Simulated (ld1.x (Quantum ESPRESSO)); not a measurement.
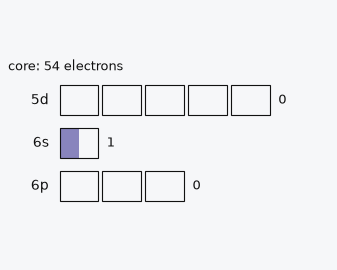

Figure 1. The valence shells of the reference configuration: a box for each of the 2l + 1 orbitals, shaded by the share of the shell that is filled, with the electron count at the right.

# Run report: Cs, pseudopotential generation

- system: caesium (Cs, Z = 55), core [Xe], reference valence 5d0 6s1 6p0, valence charge 1.
- method: PAW potential, LDA (PZ), scalar-relativistic, made with ld1.x (Quantum ESPRESSO) 7.5

**Input**
```
 &input
   title='Cs', zed=55., rel=1, dft='PZ', iswitch=3,
   config='[Xe] 5d0 6s1 6p0',
   nld=3, rlderiv=4.95, eminld=-2.0, emaxld=5.0, deld=0.02
 /
 &inputp
   pseudotype=3, lpaw=.true., tm=.true., lloc=-1, rcloc=2.55,
   nlcc=.true., new_core_ps=.true.,
   which_augfun='PSQ', rmatch_augfun=2.25,
   file_pseudopw='Cs.UPF', file_wfcaegen='ae.wfc', file_wfcncgen='nc.wfc', file_beta='beta', file_chi='chi', file_wfcusgen='us.wfc'
 /
6
6S  1  0   1.00   0.00  2.50  3.35  0.0
6S  1  0   0.00   1.05  2.50  3.35  0.0
6P  2  1   0.00   0.00  3.20  4.20  0.0
6P  2  1   0.00   4.00  3.20  4.20  0.0
5D  3  2   0.00   0.00  3.55  4.55  0.0
5D  3  2   0.00   5.25  3.55  4.55  0.0
 &test
   configts(1)='5d0 6s1 6p0'
 /
```

Hardware: 1 CPU thread, shared host.

Launched with:
```bash
ld1.x < Cs.in > Cs.out
```

**Log**
```
     Program LD1 v.7.5
     --------------------------- All-electron run ----------------------------

     Cs
     scalar relativistic calculation

     atomic number is 55.00
     dft =PZ   lsd =0 sic =0 latt =0  beta=0.20 tr2=1.0E-14
     Exchange-correlation= PZ
                           (   1   1   0   0   0   0   0)
     mesh =1251 r(mesh) = 101.25750 a.u. xmin = -7.00 dx = 0.01250
     1 Ry =  13.60569312 eV, c = 137.03599908

     n l     nl                  e(Ry)          e(Ha)          e(eV)
     1 0     1S 1( 2.00)     -2628.4307     -1314.2153    -35761.6210
     2 0     2S 1( 2.00)      -412.3731      -206.1865     -5610.6214
     2 1     2P 1( 6.00)      -370.1150      -185.0575     -5035.6709
     3 0     3S 1( 2.00)       -85.6947       -42.8473     -1165.9353
     3 1     3P 1( 6.00)       -72.0945       -36.0472      -980.8953
     4 0     4S 1( 2.00)       -16.1493        -8.0746      -219.7217
     4 1     4P 1( 6.00)       -11.7954        -5.8977      -160.4851
     3 2     3D 1(10.00)       -52.0768       -26.0384      -708.5404
     5 0     5S 1( 2.00)        -1.9768        -0.9884       -26.8959
     5 1     5P 1( 6.00)        -1.0001        -0.5000       -13.6070
     4 2     4D 1(10.00)        -5.4575        -2.7288       -74.2537
     5 2     5D 1( 0.00)        -0.0353        -0.0177        -0.4804
     6 0     6S 1( 1.00)        -0.1637        -0.0818        -2.2272
     6 1     6P 1( 0.00)        -0.0573        -0.0286        -0.7795

     final scf error:  2.7E-15 reached in  30 iterations

     Etot =  -15561.668336 Ry,   -7780.834168 Ha, -211727.283857 eV

     Ekin =   16392.361933 Ry,    8196.180967 Ha,  223029.446022 eV
     Encl =  -37670.564993 Ry,  -18835.282497 Ha, -512534.147067 eV
     Eh   =    6088.245457 Ry,    3044.122729 Ha,   82834.799348 eV
     Exc  =    -371.710733 Ry,    -185.855366 Ha,   -5057.382160 eV

     normalization and overlap integrals

     s(1S/1S) =  1.000000  <r> =   0.0261  <r2> =    0.0009  r(max) =   0.0169
     s(2S/2S) =  1.000000  <r> =   0.1122  <r2> =    0.0149  r(max) =   0.0947
     s(2P/2P) =  1.000000  <r> =   0.0982  <r2> =    0.0118  r(max) =   0.0765
     s(3S/3S) =  1.000000  <r> =   0.2995  <r2> =    0.1025  r(max) =   0.2739
     s(3P/3P) =  1.000000  <r> =   0.2973  <r2> =    0.1025  r(max) =   0.2672
     s(4S/4S) =  1.000000  <r> =   0.6950  <r2> =    0.5455  r(max) =   0.6409
     s(4P/4P) =  1.000000  <r> =   0.7399  <r2> =    0.6233  r(max) =   0.6738
     s(3D/3D) =  1.000000  <r> =   0.2737  <r2> =    0.0885  r(max) =   0.2215
     s(5S/5S) =  1.000000  <r> =   1.7364  <r2> =    3.4035  r(max) =   1.5375
     s(5P/5P) =  1.000000  <r> =   2.0885  <r2> =    4.9914  r(max) =   1.7641
     s(4D/4D) =  1.000000  <r> =   0.8374  <r2> =    0.8170  r(max) =   0.7172
     s(5D/5D) =  1.000000  <r> =   5.7582  <r2> =   42.6478  r(max) =   3.4648
     s(6S/6S) =  1.000000  <r> =   5.5395  <r2> =   34.9818  r(max) =   4.6770
     s(6P/6P) =  1.000000  <r> =   7.8264  <r2> =   70.0796  r(max) =   6.5546

     ------------------------ End of All-electron run ------------------------

     --------------------- Generating PAW atomic setup --------------------

      Generating local potential from pseudized AE potential:
      Matching radius rcloc =   2.5500

      Local pseudo, rcloc= 2.567 Estimated cut-off energy=     3.78 Ry

      Computing core charge for nlcc:

       r > 3.78 : true rho core
      Core charge pseudized with two Bessel functions
      Integrated core pseudo-charge :   5.06
      Wfc-us  6S rcutus= 3.379  Estimated cut-off energy=    10.28 Ry
      Wfc-us  6S rcutus= 3.379  Estimated cut-off energy=     4.82 Ry
      Wfc-us  6P rcutus= 4.232  Estimated cut-off energy=     9.28 Ry
      Wfc-us  6P rcutus= 4.232  Estimated cut-off energy=     5.17 Ry
      Wfc-us  5D rcutus= 4.562  Estimated cut-off energy=     5.38 Ry
      Wfc-us  5D rcutus= 4.562  Estimated cut-off energy=     7.37 Ry

     Required augmentation: PSQ   radius:    2.250000

 %%%%%%%%%%%%%%%%%%%%%%%%%%%%%%%%%%%%%%%%%%%%%%%%%%%%%%%%%%%%%%%%%%%%%%%%%%%%%%
     Error in routine find_q (1):
     problem finding q
 %%%%%%%%%%%%%%%%%%%%%%%%%%%%%%%%%%%%%%%%%%%%%%%%%%%%%%%%%%%%%%%%%%%%%%%%%%%%%%

     stopping ...
```

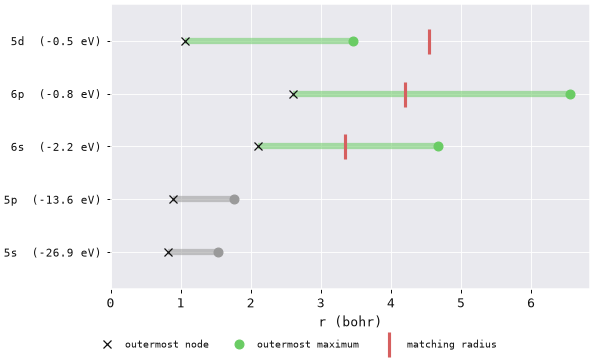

Figure 2. Outer shells of the all-electron reference atom: each bar runs from the outermost node (or the nucleus) to the outermost maximum of u(r); the tick is the radius chosen for the pseudo-wave. Shells without a tick have no pseudo-wave of their own. Levels, nodes and maxima are from ld1.x, scalar-relativistic.

- Radii against the shells: 6s: 3.35 bohr, between node and maximum; 6p: 4.20 bohr, between node and maximum; 5d: 4.55 bohr, outside the maximum.

**Outcome**

```tsv
quantity	value
outcome	ended with an error
```

**Diagnosis**

The generator stopped with the message “find_q: problem finding q”. In words: no Bessel wave vectors were found that match the logarithmic derivative at the chosen radius.

Timing: the run behind this lasted 0.19 s of wall time on one thread (processor not recorded).
